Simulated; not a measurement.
**HCN···H₂Te (SMILES C#N.[TeH2]): density, localisation and related maps**

```xyz
6

C    -0.0116   -0.0220   -2.4151
N     0.3215    0.2832   -1.3627
H    -0.3223   -0.3067   -3.3974
Te   -0.4020    0.5658    3.8122
H     0.1337    0.3737    2.2578
H     0.2861   -0.8741    4.2536
```

Geometry: rigid move from PBE0-D4/def2-TZVP; core potentials replace the inner electrons of Te.

Method: RKS PBE0-D4/def2-TZVPPD.

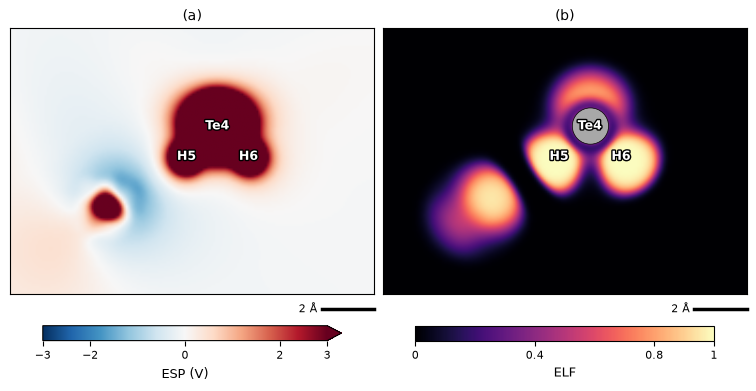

Figure 1. (a) electrostatic potential; (b) electron localisation function on the plane of atoms H5, Te4 and H6. Grey discs cover the atomic cores in the ELF map.

Describe what can be read from this map.

Answer. The section cuts through Te and H sites. Te–H (1.66 Å): the ELF climbs to about 1 towards the hydrogen, as it does in any bond to H. The ELF also peaks beside N2 and Te4, away from the bonds: lone-pair regions. Outside the dense part of the complex the potential is most negative (−1.6 V) near N2, which lies off the plane.

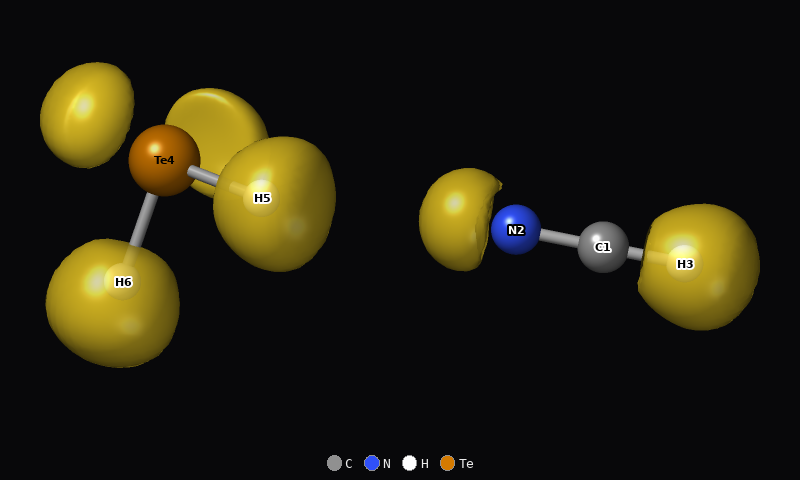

Figure 2. Isosurface of the electron localisation function at 0.9 (yellow), seen at a tilt. Only the valence region is drawn (cores and ρ < 0.01 e/Å³ removed).

Describe the localisation domains.

Answer. The surface consists of three regions around hydrogen nuclei, one lobe on N, pointing away from the bonds (lone pairs) and two lobes on Te, pointing away from the bonds (lone pairs). Profiles from the grid: C–N (1.15 Å): the ELF peaks at about 0.85 between the atoms: a multiple bond. C–H (1.07 Å): the ELF climbs to about 1 towards the hydrogen: a covalent bond by its length.

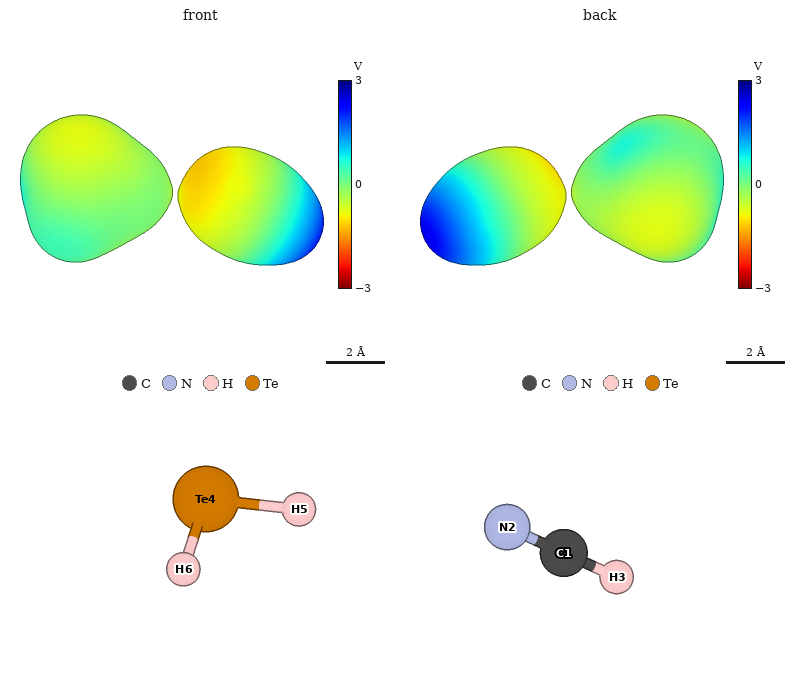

Figure 3. The electrostatic potential painted on the density surface at 0.001 e/bohr³, seen from the front and from behind; the colour scale runs from red (negative) to blue (positive). The bare structure is drawn below in the same view.

Which sites attract a positive test charge, and which a negative one?

Answer. A positive charge is drawn to the negative regions and a negative charge to the positive ones. The most negative region (about −1.2 V, or −28 kcal/mol for a unit charge) lies over N2, the most positive (about +2.3 V, or +53 kcal/mol for a unit charge) over H3. N2 is a likely acceptor of a hydrogen bond.

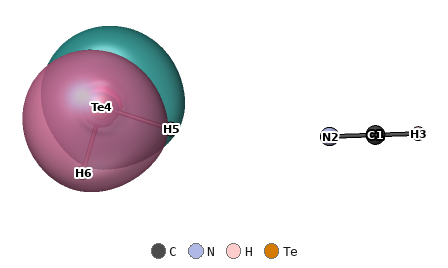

Figure 4. The HOMO at ±0.08 Å⁻³ᐟ² (teal and pink are the two phases), seen at a tilt.

Describe this orbital and give its energy.

Answer. By Hirshfeld shares it lies mainly on Te4 (about 95 %). Its energy is −6.35 eV.

Timing: the PBE0-D4/def2-TZVPPD run behind this (6 atoms in its input) took 1.4 s of wall time on 2 threads of Intel Xeon 6975P-C. The command was `dft run in.yaml --threads 2 --pin off --events-out ev --progress --plain --max-ram 5222MiB`. The host was shared, and the program was a development build.
